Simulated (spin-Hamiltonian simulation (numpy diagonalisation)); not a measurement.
# Angular dependence of the EPR lines of Ni²⁺

Each point is a computed resonance of Ni²⁺ at 34 GHz for one direction of the field in the zx plane; larger points absorb more strongly. Spin S = 1; g = 2.2765, 2.2936 and 2.2970 along x, y and z; D = −5520 MHz; A(⁶¹Ni) = 26.5 MHz.

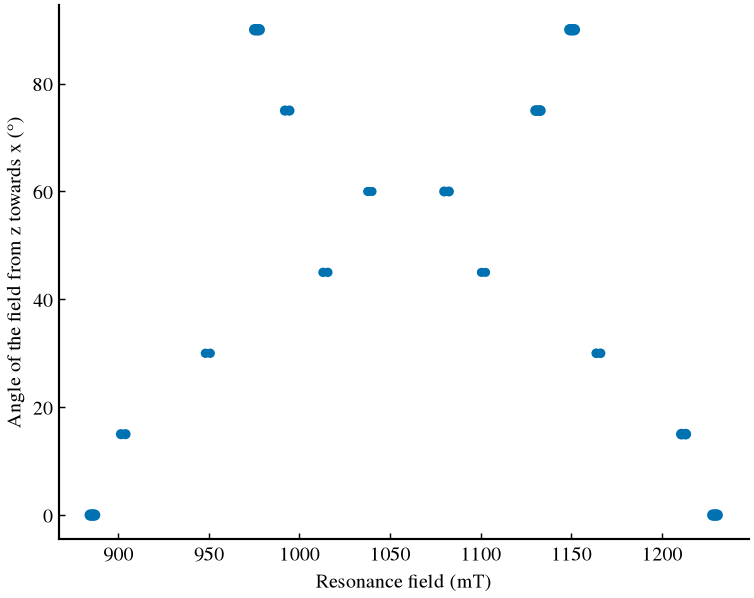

A spin of 1 has two allowed transitions in a strong field; where the zero-field splitting mixes the levels, further weak ones appear. With the field along z the lines run from 884.6 to 1230.5 mT.
